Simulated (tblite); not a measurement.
**Energy and gradient calculation of C2H5BN2Si (charge +1)**

C2H5BN2Si, charge +1, multiplicity 2, computed with IPEA1-xTB, U-SCC (tblite 0.8.0).

The geometry is that of the parent species in another charge or spin state. The geometry comes from this level: GFN2-xTB.

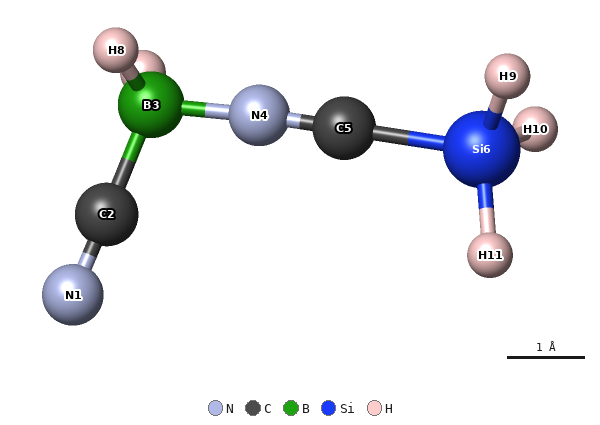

Fig. 1: The input geometry (ball-and-stick view, seen at an oblique angle; atoms are numbered from 1 in the order of the input). Bond lengths as drawn: B–C 1.56 Å, B–H 1.19 Å, B–N 1.45 Å, C–N 1.15 Å, C–Si 1.86 Å and H–Si 1.46 Å.

Summary

| quantity | value |
| --- | --- |
| outcome | converged |
| total energy | −18.149338 hartree |
| largest force | 1.084 eV/Å |
| hardware | 1 thread of Intel Xeon @ 2.50GHz (Skylake/Cascade Lake), 189 GiB of memory available, shared host |
| peak memory | 0.067 GiB |

Input (run.py)
```python
"""IPEA1-xTB energy and gradient with ASE"""
import json
import numpy as np
from ase import Atoms
from tblite.ase import TBLite
from ase.units import kcal, mol as mol_
from ase.units import Debye

system = Atoms(
    symbols=["N", "C", "B", "N", "C", "Si", "H", "H", "H", "H", "H"],
    positions=[
        [1.168190, -3.148820, 0.957470],
        [0.850730, -2.470240, 0.089330],
        [0.427250, -1.563170, -1.105650],
        [0.050670, -0.292060, -0.507330],
        [-0.239200, 0.691450, 0.020600],
        [-0.694970, 2.282390, 0.877420],
        [1.347620, -1.360370, -1.834960],
        [-0.533400, -2.001810, -1.657660],
        [-2.025970, 2.625820, 0.382790],
        [0.321820, 3.249110, 0.471720],
        [-0.672730, 1.987690, 2.306270],
    ],
)
start = system.get_positions()

system.calc = TBLite(
    method="IPEA1-xTB",
    charge=1,
    multiplicity=2,
    accuracy=0.1,
    spin_polarization=1.0,
)
print(f"E: {system.get_potential_energy() / (kcal / mol_):.6f} kcal/mol")
print(f"Dipole: {np.linalg.norm(system.get_dipole_moment()) / Debye:.4f} D")
for a, q in zip(system, system.get_charges()):
    print(f"{a.symbol}{a.index + 1} {q:+.4f}")
print("Forces (eV/angstrom):")
for a, F in zip(system, system.get_forces()):
    print(f"{a.symbol:<2} {F[0]:11.6f} {F[1]:11.6f} {F[2]:11.6f}")
json.dump(dict(energy=system.get_potential_energy(), forces=system.get_forces().tolist(), dipole=system.get_dipole_moment().tolist(), charges=system.get_charges().tolist(),
               symbols=system.get_chemical_symbols(), start=start.tolist(), final=system.positions.tolist()), open("results.json", "w"))
```

Launched with:
```bash
python run.py
```

What the program printed
```
------------------------------------------------------------
  cycle        total energy    energy error   density error
------------------------------------------------------------
      1     -17.69883821426  -1.8090227E+01   4.0055064E-01
      2     -17.48342196351   2.1541625E-01   3.5104470E-01
      3     -17.89552062382  -4.1209866E-01   2.0814566E-01
      4     -18.04058177407  -1.4506115E-01   1.1456314E-01
      5     -18.10172947063  -6.1147697E-02   7.0199270E-02
      6     -18.14754311288  -4.5813642E-02   1.6694653E-02
      7     -18.14840834177  -8.6522889E-04   1.2676830E-02
      8     -18.14921157998  -8.0323822E-04   4.6228281E-03
      9     -18.14931683678  -1.0525680E-04   2.4046428E-03
     10     -18.14933578994  -1.8953158E-05   7.1960188E-04
     11     -18.14933146186   4.3280756E-06   8.9444772E-04
     12     -18.14932996209   1.4997696E-06   9.4777670E-04
     13     -18.14933734244  -7.3803409E-06   2.2071732E-04
     14     -18.14933756888  -2.2644693E-07   1.2668365E-04
     15     -18.14933763931  -7.0422995E-08   9.3112380E-05
     16     -18.14933769551  -5.6208929E-08   4.2069627E-05
     17     -18.14933771023  -1.4715379E-08   5.6842624E-06
     18     -18.14933770993   3.0064484E-10   7.8728931E-06
     19     -18.14933771019  -2.6077629E-10   5.3734246E-06
     20     -18.14933771044  -2.4654057E-10   2.3957814E-07
------------------------------------------------------------

 total:                                   0.045 sec
E: -11388.881358 kcal/mol
Dipole: 7.9372 D
N1 -0.1122
C2 +0.1596
B3 -0.0709
N4 +0.0314
C5 +0.1588
Si6 +0.4234
H7 +0.1074
H8 +0.1082
H9 +0.0666
H10 +0.0694
H11 +0.0582
Forces (eV/angstrom):
N    -0.138452    0.322647   -0.280478
C     0.301652   -0.798102    0.368203
B     0.169119   -0.377766    0.216101
N    -0.097508    0.289847    0.178225
C    -0.276226    0.967631    0.403396
Si   -0.189336    0.527474    0.323893
H     0.235085   -0.193789   -0.491688
H    -0.150431   -0.328531   -0.448467
H     0.367140   -0.135629    0.073721
H    -0.240381   -0.293261    0.051772
H     0.019338    0.019478   -0.394679
```

Timing: the tblite run behind this (11 atoms in its input) took 0.37 s (wall time) on one thread of Intel Xeon at 2.5 GHz (Skylake/Cascade Lake). The machine was shared with other jobs.
